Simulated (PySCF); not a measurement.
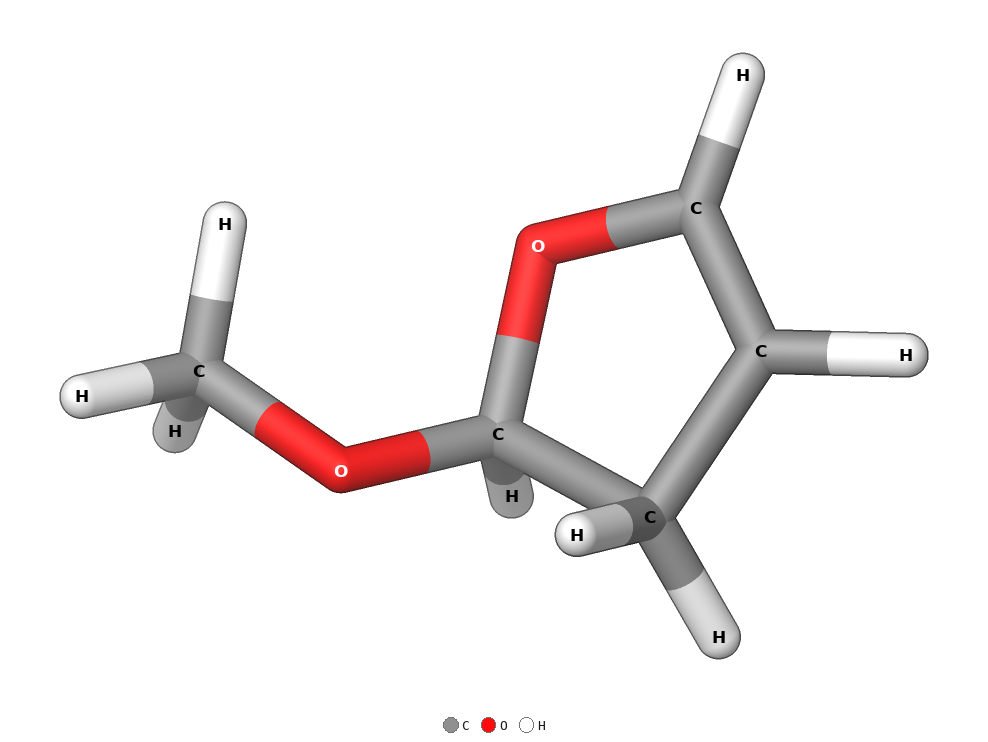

Geometry: a distorted geometry made from a computed GFN2-xTB structure, not a minimum. Level of theory: ωB97X-D/def2-SVPD, gas phase (PySCF 2.14.0). Excitations: vertical, linear response.

### Estimate the HOMO energy (Kohn–Sham orbital).

−8.11 eV.

### What is the lowest vertical singlet excitation?

6.16 eV.

### Give the mean static polarisability at this level.

68.7 bohr³.

### Estimate the dipole moment.

0.69 D.

The TDDFT wB97X-D/def2-SVPD run behind this (15 atoms in its input) took 92 s of wall time on one thread of Intel Xeon at 2.5 GHz, with a peak memory of 0.89 GiB. The host was shared with other jobs.
